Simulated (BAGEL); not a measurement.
**HF/3-21G (density fitting with qzvpp-jkfit) run of CH4N2Si (SMILES N#C[SiH2]N)**

What is the vertical electron affinity of CH4N2Si at HF/3-21G (density fitting with qzvpp-jkfit)? 

Program for the calculation: BAGEL 1.2.2.

### Step 1. Starting point

CH4N2Si has 8 atoms, charge 0, and is taken as a singlet. As SMILES, `N#C[SiH2]N`. Geometry: relaxed at GFN2-xTB. This is one conformer, not always the lowest.

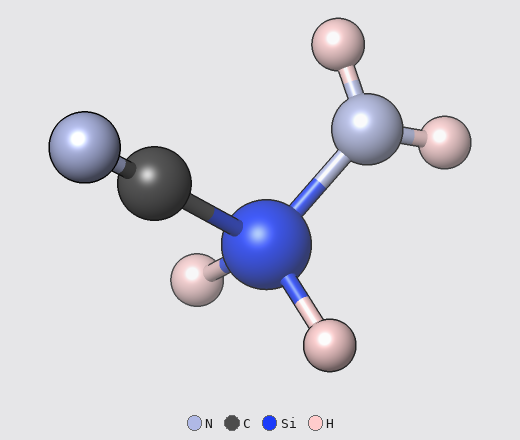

Viewed from a chosen angle; nitrogen light blue, carbon dark grey, silicon blue, hydrogen pink.

### Step 2. The energy at HF/3-21G (density fitting with qzvpp-jkfit)

input.json

```json
{ "bagel" : [

{
  "title" : "molecule",
  "basis" : "3-21g",
  "df_basis" : "qzvpp-jkfit",
  "angstrom" : true,
  "geometry" : [
    { "atom" : "N", "xyz" : [    1.673880,   -0.894910,    2.038860 ] },
    { "atom" : "C", "xyz" : [    1.098810,   -0.333010,    1.223480 ] },
    { "atom" : "Si", "xyz" : [    0.185790,    0.604160,   -0.110620 ] },
    { "atom" : "N", "xyz" : [   -1.059980,   -0.481240,   -0.575490 ] },
    { "atom" : "H", "xyz" : [    1.198110,    0.950600,   -1.119790 ] },
    { "atom" : "H", "xyz" : [   -0.450780,    1.781530,    0.472920 ] },
    { "atom" : "H", "xyz" : [   -1.794110,   -0.173190,   -1.191120 ] },
    { "atom" : "H", "xyz" : [   -0.851720,   -1.453950,   -0.738240 ] }
  ]
},
{ "title" : "hf", "charge" : 0 },
{ "title" : "print", "file" : "orbitals.molden", "orbitals" : true }

]}
```

Started as:

```
$ BAGEL_NUM_THREADS=1 BAGEL input.json > input.out
```

The log of the run:

```text
* using 1 threads per process

  ===============================================================
  ===============================================================

  *** Geometry ***

  { "atom" : "N", "xyz" : [      3.163175,     -1.691135,      3.852887 ] },
  { "atom" : "C", "xyz" : [      2.076450,     -0.629298,      2.312042 ] },
  { "atom" : "Si", "xyz" : [      0.351092,      1.141697,     -0.209042 ] },
  { "atom" : "N", "xyz" : [     -2.003072,     -0.909412,     -1.087518 ] },
  { "atom" : "H", "xyz" : [      2.264100,      1.796374,     -2.116096 ] },
  { "atom" : "H", "xyz" : [     -0.851851,      3.366604,      0.893689 ] },
  { "atom" : "H", "xyz" : [     -3.390377,     -0.327282,     -2.250891 ] },
  { "atom" : "H", "xyz" : [     -1.609518,     -2.747567,     -1.395071 ] },

  Number of auxiliary basis functions:      429

  Since a DF basis is specified, we compute 2- and 3-index integrals:
    o Being stored without compression. Storage requirement is 0.008 GB

  Number of basis functions:       48
  Number of electrons      :       38

    * METHOD: MOLECULE                             0.12

  *** RHF ***

  === Nuclear Repulsion ===
   141.0044350959

      * DIIS with orbital gradients will be used.

  === RHF iteration (3-21g) ===
      0       -435.50695694          0.03146611           0.02
      1       -435.59821024          0.02423345           0.02
      2       -435.68628418          0.00333727           0.02
      3       -435.68851961          0.00140490           0.02
      4       -435.68891526          0.00019495           0.02
      5       -435.68893139          0.00006100           0.02
      6       -435.68893316          0.00001984           0.02
      7       -435.68893339          0.00000778           0.02
      8       -435.68893342          0.00000514           0.02
      9       -435.68893343          0.00000296           0.02
     10       -435.68893344          0.00000106           0.02
     11       -435.68893344          0.00000038           0.02
     12       -435.68893344          0.00000010           0.02
     13       -435.68893344          0.00000003           0.02
     14       -435.68893344          0.00000001           0.02
     15       -435.68893344          0.00000001           0.02
    * SCF iteration converged.

    * Permanent dipole moment:
           (    0.776607,    -0.475379,     1.506535) a.u.

    * METHOD: HF                                   0.44

    * METHOD: PRINT                                0.00

  ===============================================================
```

Run time: 0.82 s. Hardware: 1 thread of Arm Neoverse V2, shared host.

### Step 3. The doublet anion at the same level

hf.json

```json
{ "bagel": [

{
  "title": "molecule",
  "basis": "3-21g",
  "df_basis": "qzvpp-jkfit",
  "angstrom": "true",
  "geometry": [
    { "atom": "N", "xyz": [       1.673880,      -0.894910,       2.038860 ] },
    { "atom": "C", "xyz": [       1.098810,      -0.333010,       1.223480 ] },
    { "atom": "Si", "xyz": [       0.185790,       0.604160,      -0.110620 ] },
    { "atom": "N", "xyz": [      -1.059980,      -0.481240,      -0.575490 ] },
    { "atom": "H", "xyz": [       1.198110,       0.950600,      -1.119790 ] },
    { "atom": "H", "xyz": [      -0.450780,       1.781530,       0.472920 ] },
    { "atom": "H", "xyz": [      -1.794110,      -0.173190,      -1.191120 ] },
    { "atom": "H", "xyz": [      -0.851720,      -1.453950,      -0.738240 ] }
  ]
},

{
  "title": "uhf",
  "charge": -1,
  "nopen": 1
},

{
  "title": "print",
  "file": "orbitals.molden",
  "orbitals": "true"
}

]}
```

Started as:

```
$ BAGEL_NUM_THREADS=1 BAGEL hf.json > hf.out
```

The log of the run:

```text
* using 1 threads per process

  ===============================================================
  ===============================================================

  *** Geometry ***

  { "atom" : "N", "xyz" : [      3.163175,     -1.691135,      3.852887 ] },
  { "atom" : "C", "xyz" : [      2.076450,     -0.629298,      2.312042 ] },
  { "atom" : "Si", "xyz" : [      0.351092,      1.141697,     -0.209042 ] },
  { "atom" : "N", "xyz" : [     -2.003072,     -0.909412,     -1.087518 ] },
  { "atom" : "H", "xyz" : [      2.264100,      1.796374,     -2.116096 ] },
  { "atom" : "H", "xyz" : [     -0.851851,      3.366604,      0.893689 ] },
  { "atom" : "H", "xyz" : [     -3.390377,     -0.327282,     -2.250891 ] },
  { "atom" : "H", "xyz" : [     -1.609518,     -2.747567,     -1.395071 ] },

  Number of auxiliary basis functions:      429

  Since a DF basis is specified, we compute 2- and 3-index integrals:
    o Being stored without compression. Storage requirement is 0.008 GB

  Number of basis functions:       48
  Number of electrons      :       38

    * METHOD: MOLECULE                             0.11

  *** Open-shell HF ***

  === Nuclear Repulsion ===
   141.0044350959

      * DIIS with orbital gradients will be used.

  === UHF iteration (3-21g) ===
      0       -435.32965708          0.06539569           0.04
      1       -435.47606103          0.04451620           0.04
      2       -435.51655642          0.03605408           0.04
      3       -435.57125993          0.00306584           0.04
      4       -435.57274347          0.00111314           0.04
      5       -435.57380657          0.00062620           0.04
      6       -435.57417802          0.00040770           0.04
      7       -435.57453015          0.00031857           0.04
      8       -435.57478136          0.00019257           0.04
      9       -435.57494051          0.00008900           0.04
     10       -435.57497987          0.00004401           0.04
     11       -435.57500852          0.00002397           0.04
     12       -435.57502618          0.00001900           0.04
     13       -435.57504282          0.00001589           0.04
     14       -435.57505621          0.00001369           0.04
     15       -435.57506686          0.00001155           0.04
     16       -435.57506996          0.00000962           0.04
     17       -435.57507119          0.00000632           0.04
     18       -435.57507130          0.00000331           0.04
     19       -435.57507129          0.00000204           0.04
     20       -435.57507122          0.00000141           0.04
     21       -435.57507120          0.00000113           0.04
     22       -435.57507120          0.00000104           0.04
     23       -435.57507121          0.00000099           0.04
     24       -435.57507123          0.00000098           0.04
     25       -435.57507126          0.00000093           0.04
     26       -435.57507130          0.00000075           0.04
     27       -435.57507132          0.00000054           0.04
     28       -435.57507132          0.00000041           0.04
     29       -435.57507132          0.00000033           0.04
     30       -435.57507132          0.00000025           0.04
     31       -435.57507132          0.00000018           0.04
     32       -435.57507132          0.00000015           0.04
     33       -435.57507132          0.00000013           0.04
     34       -435.57507132          0.00000010           0.04
     35       -435.57507133          0.00000008           0.04
     36       -435.57507133          0.00000006           0.04
     37       -435.57507133          0.00000004           0.04
     38       -435.57507133          0.00000003           0.04
     39       -435.57507133          0.00000002           0.04
     40       -435.57507133          0.00000002           0.04
     41       -435.57507133          0.00000001           0.04
     42       -435.57507133          0.00000001           0.04
     43       -435.57507133          0.00000001           0.04
    * SCF iteration converged.

    * S^2 (UHF) is 0.8087

    * Permanent dipole moment:
           (    1.155946,     0.150470,     1.404011) a.u.

    * METHOD: UHF                                  1.75

    * METHOD: PRINT                                0.00

  ===============================================================
```

It took 2.1 s on 1 thread of Arm Neoverse V2, shared host.

### Step 4. Outcome

At HF/3-21G (density fitting with qzvpp-jkfit):

| quantity | value |
| --- | --- |
| singlet CH4N2Si: total energy | -435.68893 Eh |
| singlet CH4N2Si: dipole moment | 4.47 D |
| singlet CH4N2Si: HOMO energy | -11.18 eV |
| singlet CH4N2Si: LUMO energy | 3.54 eV |
| singlet CH4N2Si: HOMO–LUMO gap | 14.72 eV |
| doublet anion: total energy | -435.57507 Eh |
| doublet anion: ⟨S²⟩ | 0.809 |
| vertical electron affinity (to the doublet anion) | -3.098 eV |

**Reading.** The anion lies 3.10 eV (299 kJ/mol) above the neutral: the electron isn't bound at this level, and such a value depends on the basis. Without diffuse functions anions come out too high. Hartree–Fock misses the correlation that binds many anions.
